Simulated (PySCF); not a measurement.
# SiBr (charge +1): what the fields show

```xyz
2

Si    0.0000    0.0000   -1.5607
Br    0.0000    0.0000    0.5533
```

All numbers below come from PySCF, PBE0/def2-TZVPPD, non-relativistic Hamiltonian with scalar-relativistic core potentials where named, at a bond length of 2.114 Å.

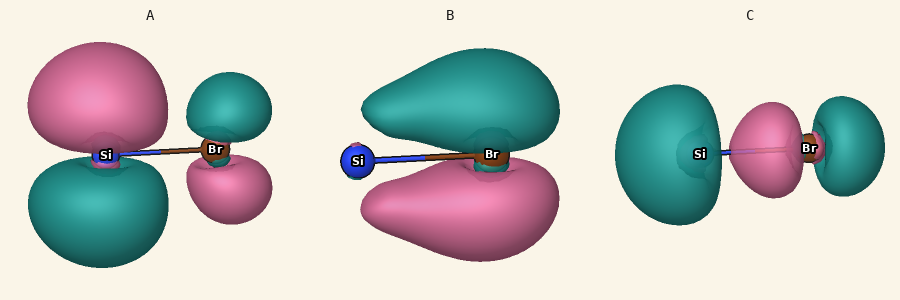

Figure 1. Three frontier orbitals, each drawn at the value that holds 80 % of its norm (teal and pink are the two phases), in no order; of a degenerate pair one member is drawn.

> Name the orbitals and rank them from lowest to highest energy.

Orbital B: π, occupied, −15.96 eV; mainly on Br (85 %).
Orbital C: σ, occupied, −15.56 eV; shared between the atoms (Si 65 %, Br 35 %).
Orbital A: π, empty, −9.44 eV; mainly on Si (85 %).

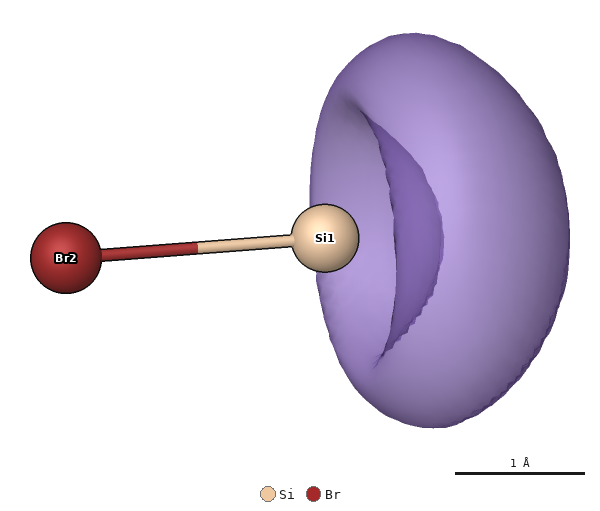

Figure 2. Isosurface of the ELF at 0.9 (purple), seen from one side. Only the valence region is drawn (cores and ρ < 0.01 e/Å³ removed).

> Where are the electrons localised?

At this value the surface marks out one lobe on Si, pointing away from the bonds (lone pairs). Along the contacts the grid gives the following. Si–Br (2.11 Å): the ELF peaks at about 0.80 between the atoms (a short, strongly polar bond).

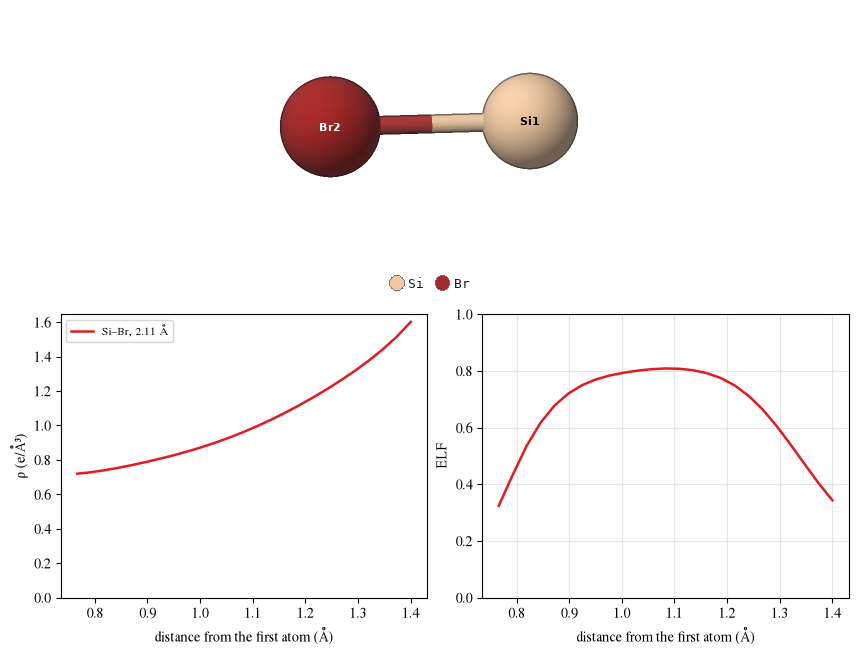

Figure 3. Electron density and electron localisation function along straight lines between neighbouring atoms. The curves leave out the atomic cores. The structure is drawn too.

> What kind of bonding do the profiles show?

Si–Br (2.11 Å): ρ at the midpoint is about 0.93 e/Å³; the ELF peaks at about 0.80 between the atoms; a short, strongly polar bond.
